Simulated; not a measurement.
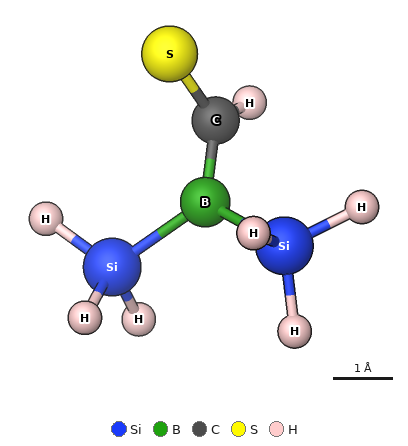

Figure 1. The starting structure (ball-and-stick view, seen at a tilt). Bond lengths as drawn: B–C 1.51 Å, B–Si 2.03 Å, C–H 1.09 Å, C–S 1.69 Å and H–Si 1.50 Å.

Run report: CH₇BSSi₂, nudged elastic band

The run: nudged elastic band of CH₇BSSi₂. Method and program: RKS CAM-B3LYP-D4/6-31G.

One setting was made poor on purpose. It belongs to a series of runs on one base structure; here: band between the two ends.

The input
```yaml
crystal:
  periodic: [false, false, false]
  atoms:
    - { symbol: Si, position_ang: [-1.812518, -0.489747, -0.020458] }
    - { symbol: B, position_ang: [0.049403, 0.328132, -0.029471] }
    - { symbol: Si, position_ang: [1.644626, -0.782736, 0.550426] }
    - { symbol: C, position_ang: [0.227493, 1.753007, -0.506266] }
    - { symbol: S, position_ang: [0.556428, 1.839423, -2.159543] }
    - { symbol: H, position_ang: [-2.897815, 0.541182, 0.057795] }
    - { symbol: H, position_ang: [-1.975678, -1.258933, -1.297435] }
    - { symbol: H, position_ang: [-1.967582, -1.444981, 1.125193] }
    - { symbol: H, position_ang: [1.703577, -0.708582, 2.051765] }
    - { symbol: H, position_ang: [2.936268, -0.267873, -0.003476] }
    - { symbol: H, position_ang: [1.478632, -2.223656, 0.175982] }
    - { symbol: H, position_ang: [0.134267, 2.659565, 0.089387] }
basis:
  gaussian: { orbitals: "6-31G" }
hamiltonian:
  xc: cam_b3lyp
  dispersion: d4
neb:
  order_check: false
  images: 7
  f_tol: 0.2
  max_iterations: 39
  initial_path: idpp
  final_atoms:
    - { symbol: Si, position_ang: [-1.8157375, -0.46526166, 0.06278307] }
    - { symbol: B, position_ang: [0.07961215, 0.21497049, -0.22566321] }
    - { symbol: Si, position_ang: [1.64817697, -0.70979795, 0.6691298] }
    - { symbol: C, position_ang: [0.29123911, 1.42895013, -1.10406897] }
    - { symbol: S, position_ang: [0.29525042, 2.86267975, -0.21399882] }
    - { symbol: H, position_ang: [-2.65719376, 0.63225413, 0.63908252] }
    - { symbol: H, position_ang: [-2.40296025, -0.85962311, -1.26327097] }
    - { symbol: H, position_ang: [-1.86910626, -1.65478009, 0.97091519] }
    - { symbol: H, position_ang: [1.38280788, -0.87520184, 2.13484] }
    - { symbol: H, position_ang: [2.94702496, 0.00974451, 0.47837722] }
    - { symbol: H, position_ang: [1.76400096, -2.08449359, 0.07134172] }
    - { symbol: H, position_ang: [0.4139863, 1.44536023, -2.18556855] }
```

Launched with:
```bash
dft run input.yaml --threads 1 --pin off --max-ram 2048MiB --backend cpu --events-out ev --progress --plain --runs-dir out
```

Output
```
Engine: dft, x86_64-unknown-linux-gnu
Functional definition: CAM-B3LYP
  parameter alpha = 0.19
  parameter beta = 0.46
  parameter omega = 0.33/bohr
  parameter ac = 0.81
  exchange = (1 - alpha - beta)*b88_x + beta*b88_x_sr(omega) + alpha*exact_x + beta*exact_x_lr(omega)
  correlation = (1 - ac)*vwn5_c + ac*lyp_c
951 factors; integrals over basis functions are off by at most 2.0e-4 eV
425 factors; integrals over basis functions are off by at most 4.1e-7 eV
mean field evaluation 1: about -28410.2730 eV, gradient 1.4e1 eV
mean field evaluation 2: about -28410.7580 eV, gradient 9.1e0 eV
mean field evaluation 4: about -28411.0116 eV, gradient 1.0e0 eV
mean field evaluation 8: about -28411.0108 eV, gradient 2.7e-2 eV
mean field -28411.01084327 eV, -1044.0853908155 hartree, gradient 8.6e-5 eV, S^2 0.000000; 0 other end points of the search recorded, 0 dependent functions left out
the calculation of the forces begins
reference -28411.01098915 eV, -1044.0853961765 hartree; 31, 31 occupied and 40, 40 virtual orbitals, 951 factors
951 factors; integrals over basis functions are off by at most 2.0e-4 eV
425 factors; integrals over basis functions are off by at most 4.1e-7 eV
mean field evaluation 16: about -28410.2697 eV, gradient 1.4e1 eV
mean field -28411.00741590 eV, -1044.0852648620 hartree, gradient 7.0e-5 eV, S^2 0.000000; 0 other end points of the search recorded, 0 dependent functions left out
[... from here on the field's lines of each further geometry are left out, up to the last ...]
NEB iter   1: max|band force component| = 2.206e0 eV/Å  barrier→ = 0.6313 eV  barrier← = 0.6278 eV  Δτ_max = 0.1890 Å  (253 SCF iters)
NEB iter   2: max|band force component| = 2.282e0 eV/Å  barrier→ = 0.6143 eV  barrier← = 0.6109 eV  Δτ_max = 0.1035 Å  (260 SCF iters)
NEB iter   3: max|band force component| = 8.325e-1 eV/Å  barrier→ = 0.4137 eV  barrier← = 0.4103 eV  Δτ_max = 0.0825 Å  (238 SCF iters)
NEB iter   4: max|band force component| = 7.005e-1 eV/Å  barrier→ = 0.3659 eV  barrier← = 0.3624 eV  Δτ_max = 0.0325 Å  (231 SCF iters)
NEB iter   5: max|band force component| = 5.683e-1 eV/Å  barrier→ = 0.3583 eV  barrier← = 0.3549 eV  Δτ_max = 0.0786 Å  (222 SCF iters)
the calculation of the forces begins
reference -28410.98287679 eV, -1044.0843630663 hartree; 31, 31 occupied and 40, 40 virtual orbitals, 951 factors
951 factors; integrals over basis functions are off by at most 1.9e-4 eV
425 factors; integrals over basis functions are off by at most 4.3e-7 eV
mean field evaluation 512: about -28410.6702 eV, gradient 8.2e-1 eV
mean field -28410.66894312 eV, -1044.0728262167 hartree, gradient 8.0e-5 eV, S^2 0.000000; 1 other end points of the search recorded, 0 dependent functions left out
the calculation of the forces begins
reference -28410.66909061 eV, -1044.0728316369 hartree; 31, 31 occupied and 40, 40 virtual orbitals, 951 factors
NEB iter   6: max|band force component| = 1.843e-1 eV/Å  barrier→ = 0.3498 eV  barrier← = 0.3463 eV  CI = image 4  Δτ_max = 0.0000 Å  (425 SCF iters)
```

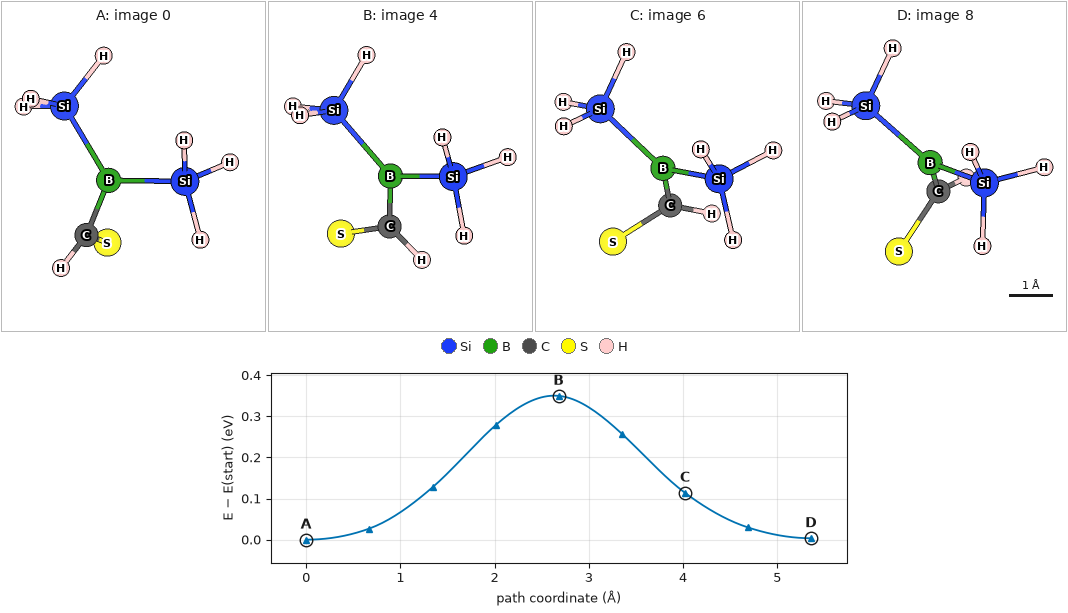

Figure 2. Images of the last band (counted from 0; ball-and-stick, seen at a tilt) above the energy along the path; the line is a cubic interpolation that uses the forces. The highest image is number 4, 0.350 eV above the start and 0.346 eV above the end (the climbing image); the end lies 0.003 eV above the start. The path is 5.36 Å long. The band converged in 6 iterations.

```
Total energy: -28410.95897340 eV, -1044.0834846327 hartree
Atom 0 at    -1.796718    -0.435097     0.274784 Å, force    -0.020901    -0.010780    -0.000003 eV/Å
Atom 1 at     0.054808     0.275319    -0.157047 Å, force     0.013061     0.026144    -0.040618 eV/Å
Atom 2 at     1.658152    -0.781474     0.483784 Å, force    -0.009264    -0.004116    -0.001247 eV/Å
Atom 3 at     0.144244     1.606404    -0.984412 Å, force     0.129264    -0.017953     0.027324 eV/Å
Atom 4 at     1.577328     2.350810    -1.426320 Å, force    -0.100565    -0.027700     0.034530 eV/Å
Atom 5 at    -2.747925     0.666280     0.649759 Å, force    -0.003316     0.011549    -0.009857 eV/Å
Atom 6 at    -2.339538    -1.077219    -0.976226 Å, force     0.006280     0.010580     0.011907 eV/Å
Atom 7 at    -1.815164    -1.467262     1.358350 Å, force    -0.002793    -0.009479     0.009546 eV/Å
Atom 8 at     1.649496    -0.724699     1.988062 Å, force     0.005233    -0.000199    -0.000871 eV/Å
Atom 9 at     3.003929    -0.347687     0.002300 Å, force     0.010234     0.007215    -0.011377 eV/Å
Atom 10 at     1.462482    -2.226619     0.115742 Å, force    -0.007328     0.006705     0.005285 eV/Å
Atom 11 at    -0.773993     2.106045    -1.294877 Å, force    -0.019904     0.008033    -0.024619 eV/Å
Dipole moment:    -0.236106     0.028281    -0.018875 e Å
this run last wrote the band of iteration 6 to [file]
```

The last band as extended XYZ (Å, eV, eV/Å)
```
12
Properties=species:S:1:pos:R:3:forces:R:3 image=0 energy=-28411.30859
Si   -1.8125   -0.4897   -0.0205    0.0007  -0.0010   0.0016
B     0.0494    0.3281   -0.0295    0.0031   0.0013  -0.0018
Si    1.6446   -0.7827    0.5504   -0.0020  -0.0006  -0.0011
C     0.2275    1.7530   -0.5063   -0.0030   0.0021   0.0010
S     0.5564    1.8394   -2.1595    0.0003  -0.0004   0.0033
H    -2.8978    0.5412    0.0578    0.0012  -0.0005   0.0000
H    -1.9757   -1.2589   -1.2974    0.0000  -0.0008  -0.0013
H    -1.9676   -1.4450    1.1252   -0.0008  -0.0001   0.0002
H     1.7036   -0.7086    2.0518    0.0000   0.0013   0.0021
H     2.9363   -0.2679   -0.0035   -0.0006   0.0009  -0.0010
H     1.4786   -2.2237    0.1760   -0.0008  -0.0016  -0.0006
H     0.1343    2.6596    0.0894    0.0019  -0.0007  -0.0024
12
Properties=species:S:1:pos:R:3:forces:R:3 image=1 energy=-28411.28152
Si   -1.8102   -0.4798    0.0559    0.0216  -0.0162   0.0222
B     0.0558    0.3282   -0.0524   -0.0030   0.0512  -0.0706
Si    1.6449   -0.7689    0.5570    0.0076   0.0058   0.0390
C     0.2134    1.7220   -0.6362    0.0546  -0.0589  -0.0565
S     0.9087    1.7928   -2.1739   -0.1122  -0.0423   0.0821
H    -2.8483    0.5674    0.3299   -0.0203  -0.0014  -0.0153
H    -2.1351   -1.1501   -1.2454    0.0124   0.0182  -0.0176
H    -1.8723   -1.5141    1.1401   -0.0181   0.0076  -0.0081
H     1.6573   -0.7707    2.0615   -0.0048   0.0144  -0.0118
H     2.9443   -0.2205    0.0596    0.0143  -0.0049   0.0060
H     1.4909   -2.1933    0.1169    0.0157  -0.0110  -0.0078
H    -0.1723    2.6317   -0.1792    0.0323   0.0374   0.0384
12
Properties=species:S:1:pos:R:3:forces:R:3 image=2 energy=-28411.18112
Si   -1.8032   -0.4754    0.1205   -0.0135  -0.0296   0.0018
B     0.0609    0.3129   -0.1035    0.0229   0.0425   0.0016
Si    1.6495   -0.7652    0.5491   -0.0269   0.0247   0.0074
C     0.1879    1.6917   -0.7602    0.0991  -0.0600  -0.0402
S     1.2571    1.9075   -2.0441   -0.1810  -0.0716   0.0058
H    -2.7853    0.5985    0.4941   -0.0018   0.0065  -0.0243
H    -2.2723   -1.1110   -1.1537    0.0104  -0.0033  -0.0301
H    -1.8216   -1.5187    1.1974   -0.0076  -0.0053  -0.0233
H     1.6308   -0.7684    2.0527   -0.0120   0.0084  -0.0012
H     2.9718   -0.2472    0.0816    0.0056   0.0228   0.0108
H     1.4872   -2.1910    0.1075    0.0184  -0.0022   0.0077
H    -0.4856    2.5111   -0.5075    0.0864   0.0671   0.0838
12
Properties=species:S:1:pos:R:3:forces:R:3 image=3 energy=-28411.03003
Si   -1.7998   -0.4682    0.1953   -0.0063  -0.0151  -0.0236
B     0.0579    0.2900   -0.1416   -0.0188   0.0503   0.0285
Si    1.6531   -0.7673    0.5221   -0.0112   0.0087   0.0055
C     0.1603    1.6571   -0.8778    0.1670  -0.0352  -0.0229
S     1.5002    2.1191   -1.7760   -0.1370  -0.0931  -0.0613
H    -2.7495    0.6313    0.5863    0.0092  -0.0004  -0.0238
H    -2.3358   -1.1007   -1.0564   -0.0113  -0.0158  -0.0231
H    -1.8146   -1.5025    1.2800    0.0032  -0.0054  -0.0238
H     1.6328   -0.7490    2.0261   -0.0137   0.0086   0.0021
H     2.9942   -0.2986    0.0584    0.0065   0.0246   0.0124
H     1.4708   -2.2019    0.1111    0.0137  -0.0016   0.0087
H    -0.6925    2.3355   -0.8934   -0.0014   0.0745   0.1214
12
Properties=species:S:1:pos:R:3:forces:R:3 image=4 energy=-28410.95883
Si   -1.7967   -0.4351    0.2748   -0.0209  -0.0108   0.0000
B     0.0548    0.2753   -0.1570    0.0131   0.0261  -0.0406
Si    1.6582   -0.7815    0.4838   -0.0093  -0.0041  -0.0012
C     0.1442    1.6064   -0.9844    0.1293  -0.0180   0.0273
S     1.5773    2.3508   -1.4263   -0.1006  -0.0277   0.0345
H    -2.7479    0.6663    0.6498   -0.0033   0.0115  -0.0099
H    -2.3395   -1.0772   -0.9762    0.0063   0.0106   0.0119
H    -1.8152   -1.4673    1.3583   -0.0028  -0.0095   0.0095
H     1.6495   -0.7247    1.9881    0.0052  -0.0002  -0.0009
H     3.0039   -0.3477    0.0023    0.0102   0.0072  -0.0114
H     1.4625   -2.2266    0.1157   -0.0073   0.0067   0.0053
H    -0.7740    2.1060   -1.2949   -0.0199   0.0080  -0.0246
12
Properties=species:S:1:pos:R:3:forces:R:3 image=5 energy=-28411.05102
Si   -1.7969   -0.3902    0.3358   -0.0173   0.0097   0.0271
B     0.0544    0.2662   -0.1811   -0.0245  -0.0266  -0.0343
Si    1.6563   -0.8002    0.4529   -0.0149  -0.0006  -0.0269
C     0.1492    1.5352   -1.0675    0.1867   0.0803  -0.0050
S     1.4823    2.5554   -1.0434   -0.1138   0.0060   0.1382
H    -2.7504    0.7096    0.6975   -0.0061   0.0190   0.0032
H    -2.3339   -1.0510   -0.9104    0.0103   0.0222   0.0189
H    -1.8016   -1.4162    1.4246    0.0014   0.0091   0.0257
H     1.6713   -0.7096    1.9548    0.0152  -0.0037  -0.0090
H     2.9877   -0.3671   -0.0695    0.0029   0.0000  -0.0327
H     1.4530   -2.2507    0.1149   -0.0148   0.0052  -0.0003
H    -0.6943    1.8635   -1.6748   -0.0251  -0.1205  -0.1050
12
Properties=species:S:1:pos:R:3:forces:R:3 image=6 energy=-28411.19450
Si   -1.8001   -0.3403    0.3701   -0.0238  -0.0043   0.0161
B     0.0553    0.2436   -0.2194    0.0271   0.0270  -0.0406
Si    1.6550   -0.8161    0.4344   -0.0192  -0.0093  -0.0217
C     0.1763    1.4575   -1.1432    0.1085   0.0005   0.0914
S     1.2377    2.6938   -0.7110   -0.1823  -0.0474   0.0425
H    -2.7096    0.7890    0.7464    0.0076   0.0227   0.0053
H    -2.3897   -1.0131   -0.8434   -0.0004   0.0125   0.0123
H    -1.7761   -1.3452    1.4786   -0.0036   0.0177   0.0210
H     1.6833   -0.7070    1.9322    0.0208  -0.0054  -0.0008
H     2.9660   -0.3588   -0.1198    0.0038   0.0008  -0.0246
H     1.4608   -2.2700    0.1073   -0.0100   0.0089  -0.0081
H    -0.4818    1.6114   -1.9982    0.0715  -0.0236  -0.0927
12
Properties=species:S:1:pos:R:3:forces:R:3 image=7 energy=-28411.27886
Si   -1.8076   -0.2939    0.3982    0.0188   0.0037  -0.0025
B     0.0581    0.2021   -0.2505   -0.0363   0.0991  -0.0106
Si    1.6618   -0.8223    0.4396    0.0157  -0.0446  -0.0165
C     0.2022    1.3596   -1.2232    0.0485   0.0546   0.0572
S     0.8877    2.7540   -0.5606   -0.0958  -0.0851   0.0087
H    -2.5952    0.8964    0.8526    0.0231   0.0208  -0.0056
H    -2.5185   -0.8937   -0.7839   -0.0194  -0.0150   0.0067
H    -1.7810   -1.3104    1.4972   -0.0067   0.0027  -0.0052
H     1.6766   -0.7409    1.9366    0.0155   0.0015   0.0119
H     2.9598   -0.3144   -0.1033    0.0103  -0.0082  -0.0012
H     1.5062   -2.2728    0.0762   -0.0004   0.0140  -0.0088
H    -0.1729    1.3810   -2.2450    0.0267  -0.0435  -0.0342
12
Properties=species:S:1:pos:R:3:forces:R:3 image=8 energy=-28411.30513
Si   -1.8217   -0.4190    0.1517   -0.0004   0.0003  -0.0005
B     0.0811    0.1701   -0.2612    0.0000  -0.0003  -0.0010
Si    1.6426   -0.6068    0.7754    0.0006  -0.0011  -0.0016
C     0.3039    1.2066   -1.3410   -0.0003   0.0002   0.0006
S     0.3353    2.7746   -0.7180   -0.0004   0.0000   0.0002
H    -2.6429    0.7760    0.5292    0.0004   0.0001   0.0000
H    -2.4244   -1.0318   -1.0811    0.0000  -0.0002   0.0003
H    -1.8857   -1.4286    1.2558    0.0002   0.0004   0.0001
H     1.3857   -0.5069    2.2485   -0.0001   0.0004   0.0004
H     2.9504    0.0475    0.4545   -0.0002   0.0005   0.0005
H     1.7340   -2.0670    0.4291    0.0000   0.0000   0.0002
H     0.4188    1.0301   -2.4090    0.0004  -0.0004   0.0007
```

Key numbers

```csv
quantity,value
outcome,converged
"barrier, forward",0.350 eV
"barrier, backward",0.346 eV
hardware,"1 thread of Intel Xeon @ 2.70GHz, 189 GiB of memory available, shared host"
wall time,5.7 min
peak memory,0.22 GiB
```

Notes

A deliberately poor setting: loose force. The order of the saddle point was not checked.
